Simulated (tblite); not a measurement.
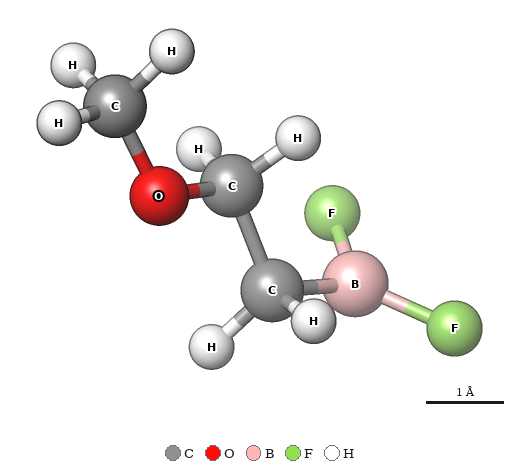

*The structure as given in the input (ball-and-stick view, seen at a tilt).*

Bond lengths as drawn: B–C 1.58 Å, B–F 1.44 Å, C–C 1.50 Å, C–H 1.10 to 1.13 Å and C–O 1.37 to 1.39 Å.

# Geometry relaxation of C3H7BF2O

- system: C3H7BF2O, SMILES COCCB(F)F
- method: GFN2-xTB geometry optimisation, gas phase (tblite 0.8.0)

It belongs to a series of runs on one base structure; here: terminal C group replaced by H.

Input file:
```
{"job": {"kind": "relax", "xc": "GFN2-xTB", "basis": "xTB"}, "charge": 0, "multiplicity": 1}
C     -2.362900     0.152200    -0.031900
O     -1.206900    -0.568900     0.067700
C     -0.047300     0.184000    -0.058700
C      1.116800    -0.753500     0.074300
B      2.471400     0.048700    -0.060100
F      2.478500     1.090700    -1.060300
F      3.482800    -0.081300     0.956700
H     -2.504800     0.679100    -0.985800
H     -2.449700     0.918500     0.775200
H     -3.228400    -0.545300     0.097400
H     -0.012500     0.740600    -1.025400
H      0.073400     0.952000     0.732900
H      1.124000    -1.200400     1.114500
H      1.064900    -1.616900    -0.618700
```

The first line tells a small driver script what to run in tblite; the rest is the geometry in Å.

Run as:
```bash
OMP_NUM_THREADS=1 python <driver script> task.json out
```

The program's output:
```
step      E/eV     max force
  0    -675.16304    3.628
  1    -675.62211    2.408
  2    -675.80416    2.221
  3    -675.86855    0.738
  4    -675.90816    0.521
  5    -675.93334    0.630
  6    -675.94638    0.466
  7    -675.95632    0.263
  8    -675.96388    0.286
  9    -675.97026    0.220
 10    -675.97527    0.211
 11    -675.97913    0.180
 12    -675.98196    0.159
 13    -675.98451    0.150
 14    -675.98725    0.137
 15    -675.98970    0.116
 16    -675.99120    0.077
 17    -675.99203    0.064
 18    -675.99260    0.052
 19    -675.99305    0.049
 20    -675.99342    0.047
 21    -675.99379    0.047
 22    -675.99424    0.055
 23    -675.99481    0.067
 24    -675.99538    0.064
 25    -675.99584    0.062
 26    -675.99628    0.063
 27    -675.99685    0.058
 28    -675.99757    0.087
 29    -675.99834    0.093
 30    -675.99905    0.078
 31    -675.99971    0.068
 32    -676.00039    0.074
 33    -676.00104    0.077
 34    -676.00161    0.064
 35    -676.00214    0.070
 36    -676.00275    0.085
 37    -676.00337    0.067
 38    -676.00382    0.050
 39    -676.00409    0.044
 40    -676.00431    0.040
 41    -676.00459    0.046
 42    -676.00496    0.059
 43    -676.00533    0.040
 44    -676.00560    0.097
 45    -676.00587    0.052
 46    -676.00616    0.044
 47    -676.00648    0.049
 48    -676.00669    0.043
 49    -676.00720    0.050
 50    -676.00762    0.055
 51    -676.00805    0.047
 52    -676.00843    0.053
 53    -676.00893    0.073
 54    -676.00991    0.107
 55    -676.01075    0.189
 56    -676.01286    0.136
 57    -676.01443    0.096
 58    -676.01605    0.090
 59    -676.01643    0.061
 60    -676.01673    0.158
 61    -676.01721    0.027
 62    -676.01734    0.028
 63    -676.01748    0.055
 64    -676.01762    0.063
 65    -676.01778    0.047
 66    -676.01793    0.027
 67    -676.01807    0.023
 68    -676.01822    0.023
 69    -676.01834    0.030
 70    -676.01832    0.048
 71    -676.01843    0.021
 72    -676.01845    0.022
 73    -676.01852    0.020
 74    -676.01856    0.021
 75    -676.01869    0.023
 76    -676.01880    0.029
 77    -676.01893    0.031
 78    -676.01908    0.029
 79    -676.01924    0.029
 80    -676.01937    0.025
 81    -676.01947    0.027
 82    -676.01957    0.026
 83    -676.01963    0.021
 84    -676.01965    0.015
 85    -676.01967    0.011
 86    -676.01970    0.011
 87    -676.01972    0.016
 88    -676.01975    0.019
 89    -676.01980    0.021
 90    -676.01989    0.022
 91    -676.02004    0.027
 92    -676.02023    0.035
 93    -676.02042    0.033
 94    -676.02056    0.027
 95    -676.02064    0.020
 96    -676.02070    0.023
 97    -676.02075    0.026
 98    -676.02079    0.019
 99    -676.02083    0.015
100    -676.02087    0.015
101    -676.02092    0.019
102    -676.02095    0.019
103    -676.02099    0.014
104    -676.02102    0.009
```

Trajectory as extended XYZ (Å, eV, eV/Å), 8 of the 105 frames kept, from step=0 to step=104:
```
14
Properties=species:S:1:pos:R:3:forces:R:3 step=0 energy=-675.16304
C    -2.3629    0.1522   -0.0319   -1.9170   0.5730   0.5650
O    -1.2069   -0.5689    0.0677    0.2800  -0.6500  -0.0050
C    -0.0473    0.1840   -0.0587    0.0670   0.7930  -0.3580
C     1.1168   -0.7535    0.0743    1.6210  -1.1830   1.0100
B     2.4714    0.0487   -0.0601    1.2130   1.6530   0.1750
F     2.4785    1.0907   -1.0603    0.7920  -2.2820   2.5380
F     3.4828   -0.0813    0.9567   -2.0860   0.7000  -2.8850
H    -2.5048    0.6791   -0.9858    0.2470  -0.0960  -0.0850
H    -2.4497    0.9185    0.7752    0.1010  -0.2410  -0.2700
H    -3.2284   -0.5453    0.0974    0.7170   0.3630  -0.1110
H    -0.0125    0.7406   -1.0254   -0.1170  -0.3440   0.2370
H     0.0734    0.9520    0.7329   -0.4370  -0.0900  -0.0390
H     1.1240   -1.2004    1.1145   -0.2600   0.2720  -1.0040
H     1.0649   -1.6169   -0.6187   -0.2220   0.5320   0.2320
14
Properties=species:S:1:pos:R:3:forces:R:3 step=15 energy=-675.98970
C    -2.4079    0.1639   -0.0176   -0.0510   0.0320  -0.0060
O    -1.2359   -0.6049    0.0721   -0.0940  -0.0050   0.0060
C    -0.0689    0.1727   -0.0407   -0.0700  -0.0020  -0.0090
C     1.1541   -0.7305    0.1299    0.0180  -0.0480   0.0110
B     2.4945    0.0842   -0.0233   -0.0120   0.0330   0.0010
F     2.6500    0.9976   -0.9599    0.0380   0.0310  -0.0460
F     3.5328   -0.0275    0.7762    0.0160  -0.0760   0.0050
H    -2.4815    0.6756   -0.9865    0.0280  -0.0380   0.0040
H    -2.4516    0.9239    0.7742    0.0270  -0.0360   0.0040
H    -3.2485   -0.5188    0.0942    0.0530  -0.0190  -0.0060
H    -0.0318    0.6584   -1.0255   -0.0210   0.0740  -0.0440
H    -0.0719    0.9577    0.7290    0.0150   0.0630   0.0310
H     1.0896   -1.2432    1.0864   -0.0010   0.0120   0.1150
H     1.0763   -1.5095   -0.6305    0.0540  -0.0220  -0.0670
14
Properties=species:S:1:pos:R:3:forces:R:3 step=30 energy=-675.99905
C    -2.4235    0.1469   -0.0192    0.0090   0.0090  -0.0070
O    -1.2386   -0.6006    0.0765   -0.0190  -0.0190  -0.0030
C    -0.0831    0.1971   -0.0449   -0.0330  -0.0180   0.0140
C     1.1518   -0.6931    0.1336   -0.0230   0.0270   0.0230
B     2.5182    0.0788   -0.0294    0.0070   0.0040  -0.0050
F     2.7179    1.0064   -0.9442   -0.0150   0.0020   0.0130
F     3.5691   -0.1435    0.7325   -0.0140  -0.0220  -0.0260
H    -2.4924    0.6551   -0.9890   -0.0190  -0.0060  -0.0130
H    -2.4801    0.9047    0.7730   -0.0040  -0.0150   0.0080
H    -3.2521   -0.5512    0.0864    0.0500  -0.0030  -0.0030
H    -0.0707    0.6900   -1.0304    0.0490   0.0030   0.0530
H    -0.0941    0.9769    0.7343    0.0210   0.0330  -0.0670
H     1.0838   -1.1745    1.1097    0.0160  -0.0290  -0.0200
H     1.0931   -1.4934   -0.6110   -0.0240   0.0340   0.0340
14
Properties=species:S:1:pos:R:3:forces:R:3 step=45 energy=-676.00587
C    -2.4350    0.1241   -0.0282    0.0030  -0.0130  -0.0070
O    -1.2232   -0.5747    0.0736    0.0310   0.0070  -0.0120
C    -0.0823    0.2444   -0.0427    0.0150   0.0080   0.0020
C     1.1445   -0.6465    0.1644   -0.0140  -0.0050   0.0130
B     2.5385    0.0563   -0.0363    0.0110   0.0180   0.0100
F     2.7404    1.0485   -0.8794   -0.0040   0.0170   0.0140
F     3.6226   -0.3193    0.6110   -0.0020   0.0060  -0.0290
H    -2.5276    0.6253   -0.9991   -0.0010   0.0130  -0.0110
H    -2.5363    0.8742    0.7663    0.0190  -0.0030  -0.0050
H    -3.2198   -0.6217    0.0735   -0.0490   0.0170  -0.0030
H    -0.0439    0.7211   -1.0349   -0.0420  -0.0120   0.0240
H    -0.1125    1.0420    0.7169    0.0140  -0.0120  -0.0240
H     1.0713   -1.1082    1.1494    0.0180  -0.0200   0.0070
H     1.0626   -1.4660   -0.5566   -0.0010  -0.0220   0.0200
14
Properties=species:S:1:pos:R:3:forces:R:3 step=59 energy=-676.01643
C    -2.4294    0.1336   -0.0552   -0.0030  -0.0130   0.0010
O    -1.2324   -0.5879    0.0763   -0.0270  -0.0340  -0.0200
C    -0.0820    0.2177   -0.0356   -0.0130  -0.0130  -0.0050
C     1.1484   -0.6565    0.2089    0.0190  -0.0130  -0.0030
B     2.5250    0.0642   -0.0507    0.0120  -0.0090   0.0460
F     2.6335    1.2080   -0.6947    0.0150   0.0220  -0.0100
F     3.6792   -0.4293    0.3513   -0.0460   0.0010  -0.0230
H    -2.5005    0.6292   -1.0323    0.0540   0.0040   0.0270
H    -2.5196    0.8913    0.7341   -0.0270   0.0010  -0.0340
H    -3.2388   -0.5881    0.0351    0.0080   0.0020   0.0340
H    -0.0336    0.6715   -1.0362   -0.0020   0.0150  -0.0300
H    -0.1228    1.0329    0.7018    0.0210   0.0300   0.0160
H     1.0997   -1.0583    1.2226    0.0080  -0.0030   0.0040
H     1.0728   -1.5289   -0.4475   -0.0180   0.0080  -0.0030
14
Properties=species:S:1:pos:R:3:forces:R:3 step=74 energy=-676.01856
C    -2.4284    0.1255   -0.0638   -0.0030   0.0030  -0.0020
O    -1.2303   -0.5883    0.0927   -0.0060   0.0170   0.0110
C    -0.0841    0.2222   -0.0320   -0.0030   0.0030  -0.0050
C     1.1474   -0.6458    0.2249   -0.0020   0.0050   0.0000
B     2.5250    0.0629   -0.0555   -0.0030   0.0130  -0.0150
F     2.6349    1.2642   -0.5869    0.0000  -0.0090   0.0140
F     3.6823   -0.5073    0.2085    0.0050  -0.0010   0.0070
H    -2.4789    0.6123   -1.0460    0.0070  -0.0100  -0.0020
H    -2.5369    0.8942    0.7122   -0.0070  -0.0070  -0.0060
H    -3.2361   -0.5983    0.0238    0.0050   0.0080   0.0100
H    -0.0392    0.6604   -1.0411   -0.0030  -0.0030  -0.0020
H    -0.1246    1.0518    0.6912    0.0030  -0.0090  -0.0050
H     1.1059   -1.0160    1.2516    0.0070  -0.0130   0.0010
H     1.0624   -1.5382   -0.4017    0.0010   0.0040  -0.0040
14
Properties=species:S:1:pos:R:3:forces:R:3 step=89 energy=-676.01980
C    -2.4290    0.1273   -0.0592   -0.0050   0.0070  -0.0020
O    -1.2329   -0.5770    0.1469   -0.0030  -0.0020  -0.0210
C    -0.0842    0.2205   -0.0279   -0.0040   0.0060   0.0040
C     1.1480   -0.6516    0.2121   -0.0030   0.0050  -0.0010
B     2.5244    0.0671   -0.0484    0.0020   0.0030   0.0040
F     2.6330    1.2907   -0.5255   -0.0020   0.0010   0.0030
F     3.6827   -0.5142    0.1860    0.0020  -0.0030   0.0010
H    -2.4597    0.5733   -1.0612   -0.0070  -0.0070  -0.0090
H    -2.5555    0.9266    0.6817    0.0110   0.0060   0.0050
H    -3.2385   -0.5925    0.0425    0.0100  -0.0030   0.0080
H    -0.0632    0.6377   -1.0469   -0.0060  -0.0160  -0.0010
H    -0.0989    1.0663    0.6765    0.0080   0.0000   0.0130
H     1.1066   -1.0417    1.2318   -0.0010   0.0020  -0.0040
H     1.0665   -1.5328   -0.4306   -0.0010   0.0020   0.0000
14
Properties=species:S:1:pos:R:3:forces:R:3 step=104 energy=-676.02102
C    -2.4289    0.1284   -0.0589   -0.0020   0.0000  -0.0010
O    -1.2336   -0.5752    0.1542    0.0000   0.0020   0.0020
C    -0.0844    0.2179   -0.0346    0.0000   0.0010  -0.0020
C     1.1477   -0.6564    0.1972    0.0000   0.0010  -0.0030
B     2.5245    0.0725   -0.0315    0.0020   0.0060   0.0030
F     2.6321    1.3222   -0.4362    0.0030  -0.0060   0.0030
F     3.6831   -0.5230    0.1636   -0.0060   0.0020  -0.0010
H    -2.4900    0.5086   -1.0866    0.0020  -0.0040   0.0030
H    -2.5223    0.9757    0.6323    0.0000  -0.0090   0.0030
H    -3.2389   -0.5762    0.1167   -0.0050   0.0070   0.0010
H    -0.0734    0.6300   -1.0554    0.0070  -0.0020  -0.0020
H    -0.0892    1.0655    0.6681    0.0010   0.0020  -0.0010
H     1.0980   -1.0642    1.2099   -0.0030   0.0030  -0.0030
H     1.0746   -1.5263   -0.4610    0.0010  -0.0030  -0.0010
```

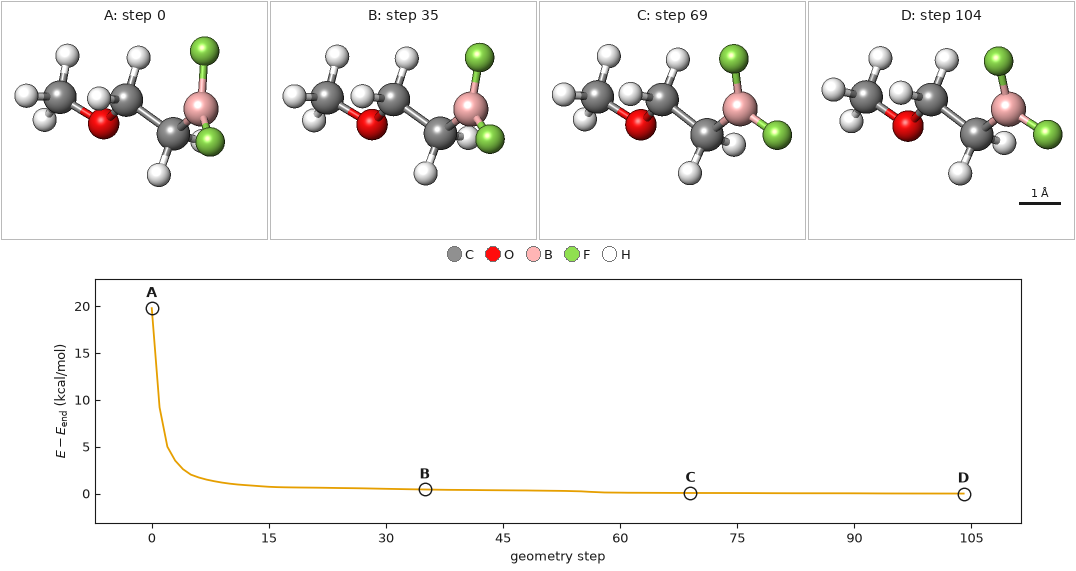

*Frames of the relaxation (ball-and-stick view, seen at a tilt) above the curves, on which the letters mark them (steps are counted from 0).*

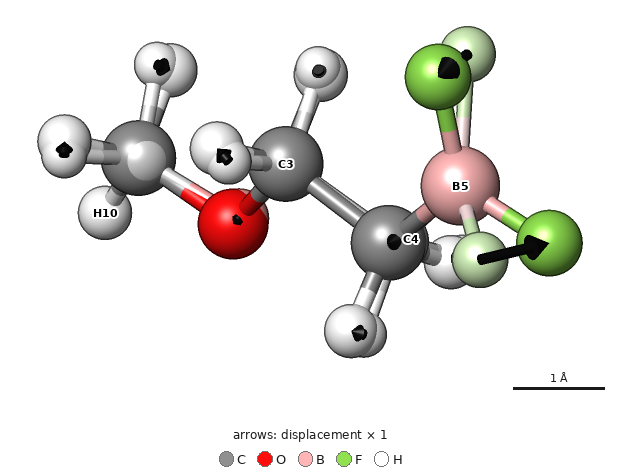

*Start (faint) and end (solid) with the displacements as black arrows, at true length (ball-and-stick view, seen at a tilt). The two geometries are laid on each other by the best rigid fit.*

The largest move after the best rigid fit is that of F7, 0.92 Å. Largest moves by element: F 0.92 Å, H 0.21 Å, C 0.16 Å, O 0.09 Å, B 0.07 Å. Among the contacts that change: B5–F6 1.444 → 1.318 Å, C4–H13 1.132 → 1.093 Å, C1–O2 1.366 → 1.403 Å, C1–H10 1.119 → 1.088 Å. Among the angles that change: F6–B5–F7 123.4° → 113.7°, C4–B5–F6 115.4° → 123.7°, C3–C4–H14 113.3° → 108.1°. Over 104 geometry steps the energy falls by 19.8 kcal/mol. The largest force component goes from 2.9 to 0.009 eV/Å. (Atoms are counted from 1 in the order of the input.)

Key numbers:

| quantity | value |
| --- | --- |
| outcome | converged |
| total energy | −676.0210 eV |
| hardware | 1 CPU thread, shared host |
| peak memory | 0.18 GiB |

Run time: the GFN2-xTB geometry optimisation behind this (14 atoms in its input) took 0.45 s of wall time on one thread of Arm Neoverse V1. The machine was shared with other jobs, which can slow a run.
